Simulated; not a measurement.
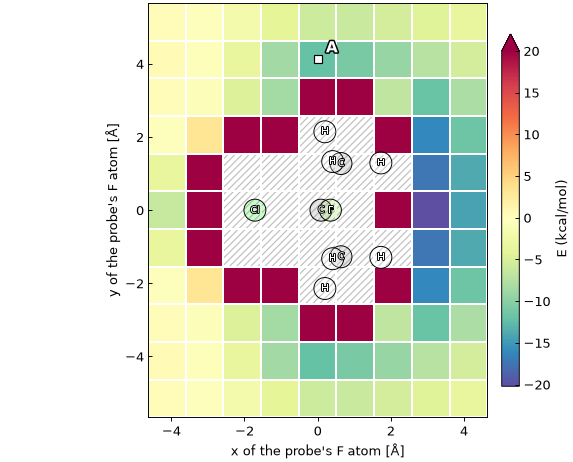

C₃H₆ClF (SMILES CC(C)(F)Cl) with the probe F-. The probe is moved over the molecule's main plane. Coordinates scanned: (1) x of the probe's F atom; (2) y of the probe's F atom. Nothing is relaxed (molecule and probe rigid). The grid has 9 × 11 points. At 18 points there is no value (left out of the scan, as a rule where atoms come close). Points are written as (first, second). Energies are in kcal/mol, from molecule and probe far apart, each relaxed in its own basis (no counterpoise correction). Energies and slopes of some neighbouring points disagree (a jump in structure or state, or too coarse a mesh). The calculation used an electronic-structure code, RKS PBE0-D4/def2-SVPD.

The picture shows one coloured cell a grid point, labelled circles for the molecule's atoms, projected on the plane, one colour for all values above the top of the scale, hatched blanks where no value was computed, the point A.

Which way does the force act at A, and how strong is it?

A, at (0.00 Å, 4.12 Å), is not a stationary point. The computed force is 0.24 eV/Å in the plane, pointing down in the picture (components 0.03 and −0.24 eV/Å).

The run behind this (12 atoms in its input) took 7.2 min of wall time on one thread of AMD EPYC 9R45 (Zen 5). The command was `dft run input.yaml --threads 1 --pin off --max-ram 2560MiB --backend cpu --events-out ev --progress --plain --runs-dir out`. The host was shared, so the time is rough. The program was a development build.
